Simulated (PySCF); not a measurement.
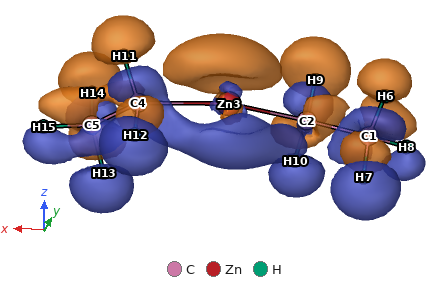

Figure 1: C4H10Zn, SMILES `CC[Zn]CC`. Change of the electron density in a uniform field of 0.51 V/Å, surfaces at ±0.004 e/Å³ (orange: gain, blue: loss).

Computed with PySCF, TPSSh/def2-SVPD, geometry: GFN2-xTB. No frequency check shows the geometry to be a minimum. GFN2-xTB bond lengths at metals and heavier atoms can be off by up to 0.1 Å and shapes distorted, which carries into these values.

Question: Along which Cartesian direction does the field point?

Answer: Along −z: electrons gather on the +z side, against the field.

Question: What dipole is induced, and what polarisability does it imply?

Answer: The induced dipole is 1.64 D (along the field); α along this axis, from the fields in both directions, is 64 bohr³ (9.5 Å³).

Question: Which atoms gain and lose the most charge?

Answer: Electrons gather most on H9 (Hirshfeld charge changes by −0.021 e) and leave H7 most (+0.019 e); 0.176 electrons are displaced in all.

Timing: the PySCF run behind this (15 atoms in its input) took 5.9 min of wall time on one thread of Arm Neoverse N1. The host was shared, so the time is rough.
